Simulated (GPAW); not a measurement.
# ZrN: crystal density minus free atoms

ZrN, cubic, space group Fm3̄m (No. 225), with a = 4.585 Å. Plotted is the density by PBE in GPAW (a 550 eV cutoff and 7 × 7 × 7 k-points) minus the superposed densities of free spherical atoms, in a plane that holds the shortest Zr–N distance. The geometry is the one relaxed with PBE. Red marks more electrons than in the free atoms, blue fewer; grey discs hide the 0.65 Å about each nucleus in or near the plane.

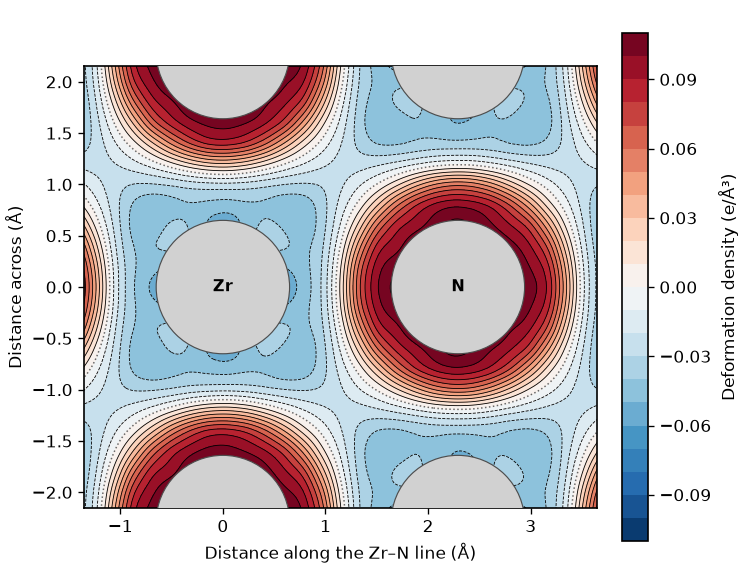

Zr and N are 2.29 Å apart. Halfway between them the deformation density is 0.010 e/Å³. In this plane N sits in a shell of extra electrons and Zr in one of missing electrons. Summed over the region nearest to each atom, the charges are N −0.42 e and Zr +0.42 e (positive: electrons lost). In the whole cell, more than half an ångström from the nuclei, the deformation density runs from −0.067 to 0.133 e/Å³.

Values given without a source come from calculations.

The run (GPAW, SCF and density, PBE, ZrN, 2 atoms, k-mesh 7×7×7, cutoff 550 eV) took 10 s on 4 MPI ranks of Arm Neoverse N1, shared host.
